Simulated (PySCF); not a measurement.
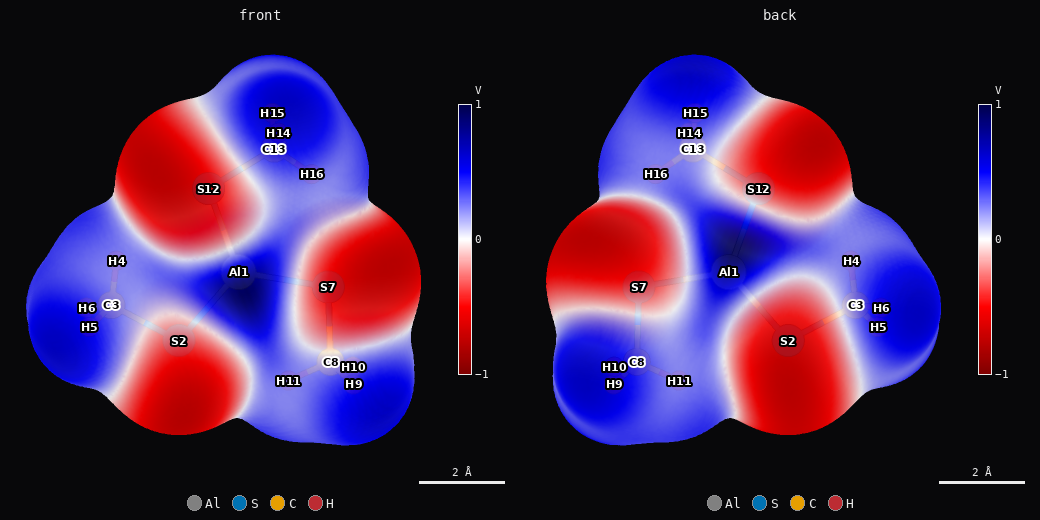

C₃H₉AlS₃ (Al(SMe)3). The molecular electrostatic potential painted on the density surface at 0.001 e/bohr³, seen from the front and from behind; the colour scale runs from red (negative) to blue (positive).

Geometry: PBE0-D3(BJ)/def2-SVP.

Level of theory: PySCF 2.14.0, PBE0/pcSseg-1 Al:pcSseg-2, SCF density, gas phase, non-relativistic.

```xyz
16

Al    0.0064   -0.0028    0.0036
S     1.3598    0.9873   -1.3842
C     2.0806   -0.4367   -2.2828
H     1.7104   -1.4032   -1.9143
H     3.1715   -0.4066   -2.1642
H     1.8274   -0.3446   -3.3472
S    -1.2199    1.1814    1.3556
C    -0.7114    2.8908    0.9442
H    -0.2420    3.3415    1.8286
H    -1.6090    3.4637    0.6770
H    -0.0031    2.9332    0.1055
S    -0.1313   -2.1758    0.0406
C    -1.3780   -2.4600    1.3519
H    -0.9142   -3.0497    2.1534
H    -2.2136   -3.0268    0.9205
H    -1.7680   -1.5257    1.7781
```

> Which sites attract a positive test charge, and which a negative one?

A positive charge is drawn to the negative regions and a negative charge to the positive ones. The most negative region (about −0.7 V, or −16 kcal/mol for a unit charge) lies over S2, S7 and S12, the most positive (about +0.9 V, or +21 kcal/mol for a unit charge) over Al1.

> What dipole moment does the calculation give?

Its dipole moment is zero.

Time and hardware: the PBE0/pcSseg-1 Al:pcSseg-2 NMR shielding run behind this (16 atoms in its input) took 43 s on one thread of Arm Neoverse V1, with a peak memory of 1.1 GiB. The host was shared with other jobs, which can slow a run.
